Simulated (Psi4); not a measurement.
# BiH2I (SMILES [H][Bi]([H])[I]) at B3LYP/def2-TZVPP (core potential, sweep point 4)

What is the vertical ionisation energy of BiH2I at B3LYP/def2-TZVPP (core potential, sweep point 4)? 

The results are computed with Psi4 1.11.

**1. The structure to begin with**

The species is BiH2I (4 atoms), meant as a singlet with charge 0. As SMILES, `[H][Bi]([H])[I]`. Geometry: a GFN2-xTB relaxation, a rough one for these elements and not checked as a minimum.

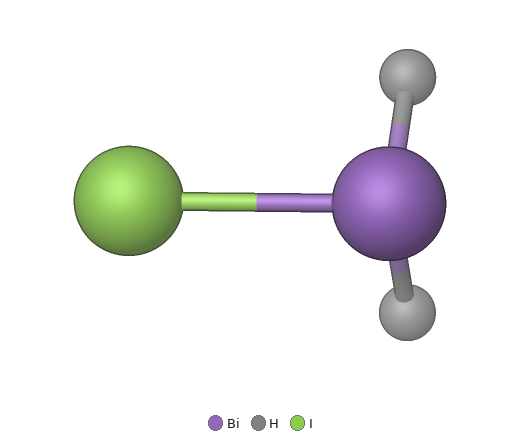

The structure, seen from a chosen angle (bismuth purple, hydrogen grey, iodine green).

**2. A single-point energy at B3LYP/def2-TZVPP (core potential, sweep point 4)**

Input file input.dat:

```
memory 1.6 GB

molecule molecule1 {
  Bi     0.105080     0.193100     0.908570
  H      1.547000     0.163960    -0.138400
  H     -0.581830     1.441330    -0.163060
  I     -1.070240    -1.798390    -0.607110
  symmetry c1
}

set {
  basis                def2-TZVPP
  puream               true
  scf_type             pk
  dft_radial_points    99
  dft_spherical_points 590
}

e_tot, wfn = energy('b3lyp', return_wfn=True)
```

Command:

```bash
psi4 input.dat output.dat -n 1
```

output.dat:

```text
[...]
    !!!  WARNING: ECP capability is in beta. Please check occupations closely.  !!!
[...]
  Running in c1 symmetry.
[...]
  Nuclear repulsion =  131.923837751968080
[...]
  Multiplicity = 1
[...]
  Nalpha       = 25
  Nbeta        = 25
[...]
    Number of basis functions: 128
[...]
   @RKS iter   1:  -513.28815785930487   -3.49038e+00   8.06272e-03 ADIIS/DIIS
[...]
   @RKS iter   9:  -513.74211262228607   -1.37738e-08   3.42723e-07 DIIS
[...]
    Orbital Energies [Eh]
    ---------------------
    Doubly Occupied:
       1A     -6.830238     2A     -6.001133     3A     -4.852965
       4A     -4.843826     5A     -4.843562     6A     -3.735490
       7A     -3.731262     8A     -3.728219     9A     -1.901154
      10A     -1.898168    11A     -1.897942    12A     -1.890051
      13A     -1.890048    14A     -1.090911    15A     -1.087365
      16A     -1.084445    17A     -1.084104    18A     -1.079534
      19A     -0.697712    20A     -0.611394    21A     -0.346603
      22A     -0.331965    23A     -0.303338    24A     -0.260195
      25A     -0.254100
[...]
  @RKS Final Energy:  -513.74211262228607
   => Energetics <=
    Nuclear Repulsion Energy =            131.9238377519680796
    One-Electron Energy =               -1155.7506730760062510
    Two-Electron Energy =                 542.7895764382814150
    DFT Exchange-Correlation Energy =     -32.7048537365294436
    Empirical Dispersion Energy =           0.0000000000000000
    VV10 Nonlocal Energy =                  0.0000000000000000
    Total Energy =                       -513.7421126222861858
[...]
 Multipole Moments:
 ------------------------------------------------------------------------------------
     Multipole            Electronic (a.u.)      Nuclear  (a.u.)        Total (a.u.)
 ------------------------------------------------------------------------------------
 L = 1.  Multiply by 2.5417464519 to convert [e a0] to [Debye]
 Dipole X            :         12.9753933          -12.6044395            0.3709538
 Dipole Y            :         22.0888264          -21.4540836            0.6347429
 Dipole Z            :         22.0631221          -21.2266148            0.8365073
 Magnitude           :                                                    1.1136649
[...]
```

Run time: 14 s. Hardware: 1 thread of Intel Xeon Platinum 8488C (Sapphire Rapids), shared host; peak memory 0.84 GiB.

**3. The doublet cation**

Input file input.dat:

```
memory 1600 mb

molecule {
  1 2
  Bi     0.105080     0.193100     0.908570
  H      1.547000     0.163960    -0.138400
  H     -0.581830     1.441330    -0.163060
  I     -1.070240    -1.798390    -0.607110
  symmetry c1
}

set globals {
  basis def2-TZVPP
  reference uks
  puream true
  scf_type pk
  dft_radial_points 99
  dft_spherical_points 590
  maxiter 150
}

energy("b3lyp")
print_variables()
```

Command:

```bash
psi4 -i input.dat -o output.dat -n 1
```

output.dat:

```text
[...]
    !!!  WARNING: ECP capability is in beta. Please check occupations closely.  !!!
[...]
  Running in c1 symmetry.
[...]
  Nuclear repulsion =  131.923837751968080
[...]
  Multiplicity = 2
[...]
  Nalpha       = 25
  Nbeta        = 24
[...]
    Number of basis functions: 128
[...]
   @UKS iter   1:  -513.10653207150415   -3.30876e+00   6.92954e-03 ADIIS/DIIS
[...]
   @UKS iter  13:  -513.40542141362982   -3.12815e-07   4.46826e-07 DIIS
[...]
   @S^2 Observed:                7.543657242E-01
[...]
    Orbital Energies [Eh]
    ---------------------
    Alpha Occupied:
       1A     -7.092643     2A     -6.214342     3A     -5.116909
       4A     -5.109142     5A     -5.101055     6A     -3.949688
       7A     -3.942600     8A     -3.942204     9A     -2.165184
      10A     -2.164239    11A     -2.157181    12A     -2.151179
      13A     -2.150200    14A     -1.304897    15A     -1.298944
      16A     -1.298364    17A     -1.297212    18A     -1.291695
      19A     -0.946087    20A     -0.829409    21A     -0.557087
      22A     -0.551072    23A     -0.532638    24A     -0.495134
      25A     -0.490904
    Alpha Virtual:
[...]
  @UKS Final Energy:  -513.40542141362982
   => Energetics <=
    Nuclear Repulsion Energy =            131.9238377519680796
    One-Electron Energy =               -1144.1170358560666500
    Two-Electron Energy =                 531.2658267319027345
    DFT Exchange-Correlation Energy =     -32.4780500414339954
    Empirical Dispersion Energy =           0.0000000000000000
    VV10 Nonlocal Energy =                  0.0000000000000000
    Total Energy =                       -513.4054214136298242
[...]
 Multipole Moments:
 ------------------------------------------------------------------------------------
     Multipole            Electronic (a.u.)      Nuclear  (a.u.)        Total (a.u.)
 ------------------------------------------------------------------------------------
 L = 1.  Multiply by 2.5417464519 to convert [e a0] to [Debye]
 Dipole X            :         12.6500573          -12.6044395            0.0456178
 Dipole Y            :         21.5319258          -21.4540836            0.0778422
 Dipole Z            :         21.3361015          -21.2266148            0.1094867
 Magnitude           :                                                    0.1418722
[...]
```

Run time: 24 s. Hardware: 1 thread of Intel Xeon Platinum 8488C (Sapphire Rapids), shared host; peak memory 0.83 GiB.

**4. What came out**

Level: B3LYP/def2-TZVPP (core potential, sweep point 4).

| quantity | value |
| --- | --- |
| singlet BiH2I: total energy | -513.74211 Eh |
| singlet BiH2I: dipole moment | 2.83 D |
| singlet BiH2I: HOMO energy | -6.91 eV |
| singlet BiH2I: LUMO energy | -2.25 eV |
| singlet BiH2I: HOMO–LUMO gap | 4.66 eV |
| doublet cation: total energy | -513.40542 Eh |
| doublet cation: HOMO energy (highest over α and β) | -13.09 eV |
| doublet cation: LUMO energy (lowest over α and β) | -11.41 eV |
| doublet cation: ⟨S²⟩ | 0.754 |
| vertical ionisation energy (to the doublet cation) | 9.162 eV |

In words: Removing an electron at fixed nuclei costs 9.16 eV (884 kJ/mol). −ε(HOMO) before ionisation, 6.91 eV, is 2.25 eV below this ionisation energy.
